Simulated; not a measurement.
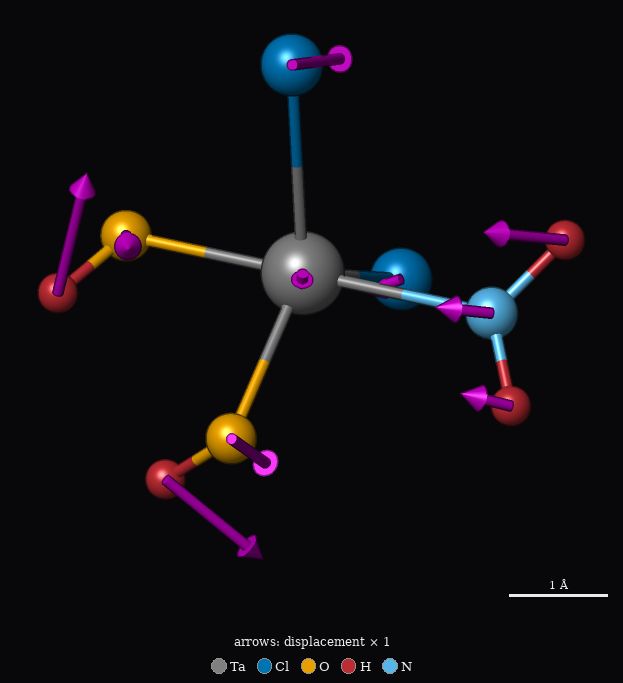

A relaxation of TaNH4O2Cl2. The starting structure is drawn; purple arrows show the displacements, at their true length. The two geometries are superimposed by the best rigid fit.

Style: ball-and-stick. Shown at a tilt.

The run prepares the start of a later molecular dynamics calculation, from a guessed geometry.

Computed with RHF/def2-SVP. Settings: no spin polarisation; force threshold 0.02 eV/Å; at most 40 steps.

**What happened in the run?**

Over 21 accepted moves (23 points after the start) the energy falls by 54.9 kcal/mol. The largest force component goes from 3.3 to 0.0028 eV/Å. The line search rejected the trial steps at points 12, 15 of the run, counted from 0. The atom that moves furthest after the best rigid fit is an H atom (1.60 Å). By element the largest moves are H 1.60 Å, Cl 1.49 Å, O 1.16 Å, N 0.66 Å, Ta 0.28 Å. Among the contacts that change: N–Ta 2.160 → 1.962 Å, O–Ta 2.020 → 1.863 Å, O–Ta 2.020 → 1.887 Å, Cl–Ta 2.470 → 2.364 Å. Among the angles between lasting bonds that change: Ta–O–H 109.5° → 171.2°, O–Ta–N 180.0° → 118.5°, Cl–Ta–O 120.0° → 175.8°.

Limits of the set-up: Hartree-Fock leaves out electron correlation.

Cost: the run behind this (10 atoms in its input) took 70 s on 2 threads of Arm Neoverse V1, with a peak memory of 0.32 GiB. Command: `dft run input.yaml --threads 2 --pin off --max-ram 3072MiB --backend cpu --events-out ev --progress --plain --runs-dir out`. The host was shared with other jobs. The program was a development build.
